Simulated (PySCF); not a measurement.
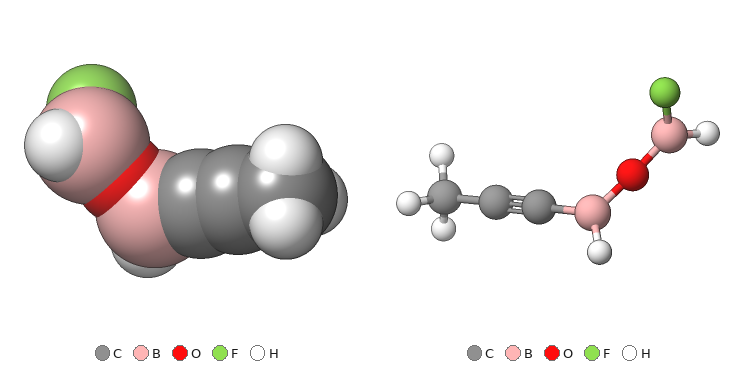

Both panels show the same species.

The computed structure is the end point of a GFN2-xTB optimisation. No frequency run is at hand to confirm it as a minimum.

Identify the structure.

The molecule is C3H5B2FO. SMILES: `CC#CBOBF`. It has no ring. Among its groups: alkyne, B–H bond. This geometry has C1 symmetry. Coordination: 1 C tetrahedral; 2 C linear; 2 B trigonal planar; 1 O linear.

The parts below concern this one geometry. Atoms keep their numbers from picture to picture.

Dipole moment

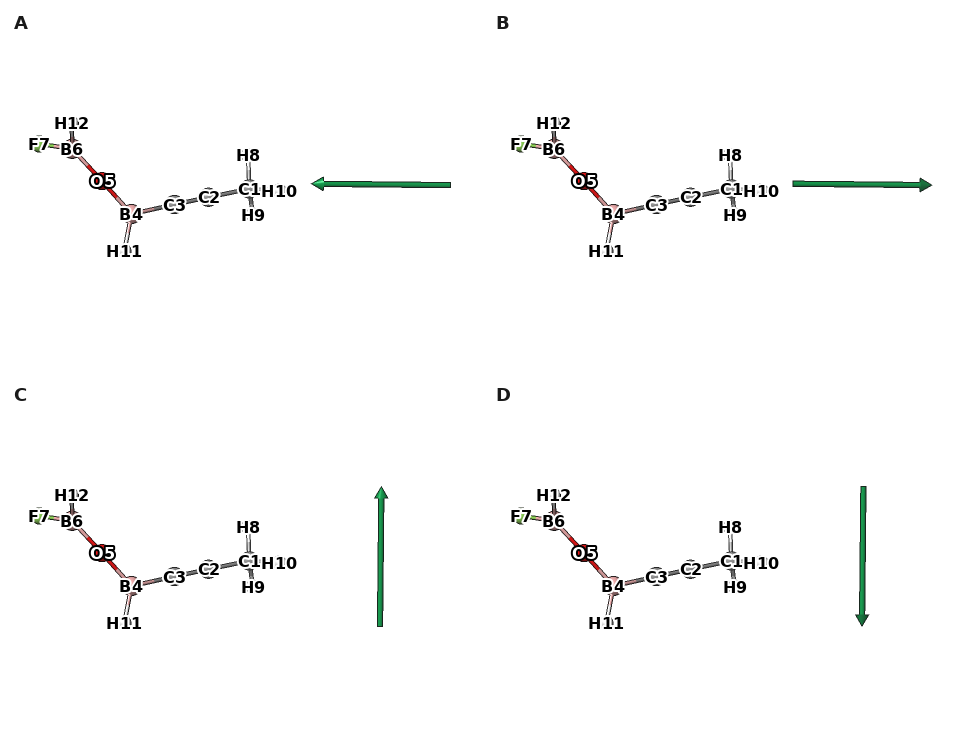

The same molecule four times, each with an arrow. No frequency run is at hand to confirm it as a minimum. Properties computed with CAM-B3LYP/def2-SVPD, gas phase (PySCF 2.14.0).

Question: Which arrow points along the dipole moment, from the negative to the positive end?

Answer: B. The dipole moment is 2.63 D; it points from the side of F7 to the side of H10 (the outermost atoms at the two ends).

Excitation

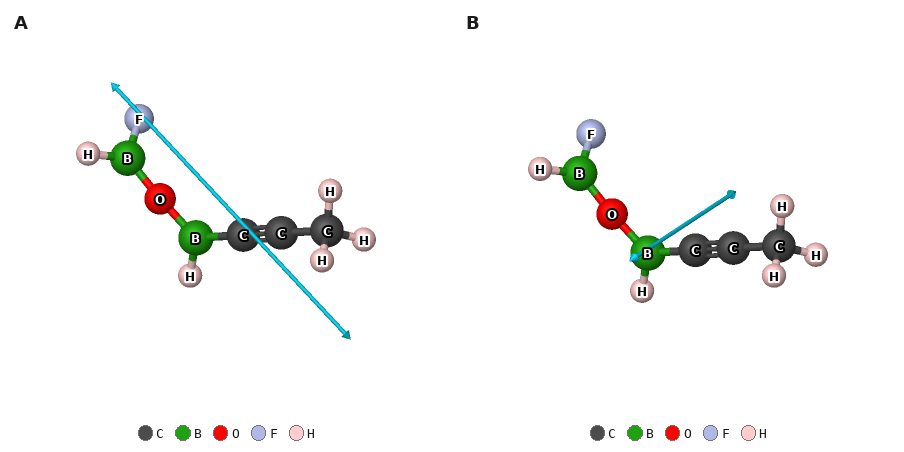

The double arrows show the directions of two transition dipoles from the ground state (lengths mean nothing). No frequency run is at hand to confirm it as a minimum. Level of theory: TDDFT CAM-B3LYP/def2-SVPD, vertical, gas phase, core orbitals frozen in the response (PySCF 2.14.0).

Question: One belongs to singlet state 5 and one to singlet state 6. Which is which?

Answer: A: state 5, 7.25 eV (171 nm), oscillator strength 0.019, mainly HOMO → LUMO+1 (weight 0.73).
B: state 6, 7.55 eV (164 nm), oscillator strength 0.020, mainly HOMO−1 → LUMO+1 (weight 0.64).

Polarisability

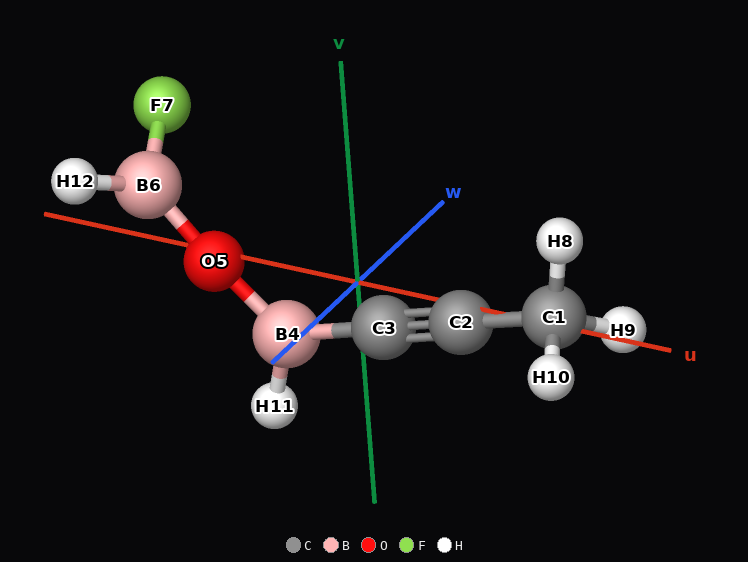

The lines u, v and w are the principal axes of the static dipole polarisability. No frequency run is at hand to confirm it as a minimum. Computed with CAM-B3LYP/def2-SVPD (PySCF 2.14.0).

Question: Along which axis is the molecule most polarisable, and along which least?

Answer: Most along u (close to the long direction C1···F7), least along w.

Question: Give the three principal values.

Answer: u 97.7, v 58.0, w 49.5 bohr³; mean 68.4, anisotropy 44.6 bohr³.

The geometry is semi-empirical. Around B such bond lengths and angles can be off by a tenth of an ångström or more and by several degrees, and values that hang on the shape move with them.

Time and hardware: the TDDFT CAM-B3LYP/def2-SVPD run behind this (12 atoms in its input) took 47 s (wall time) on one thread of Intel Xeon at 2.7 GHz, with a peak memory of 0.79 GiB. The host was shared with other jobs, which can slow a run.
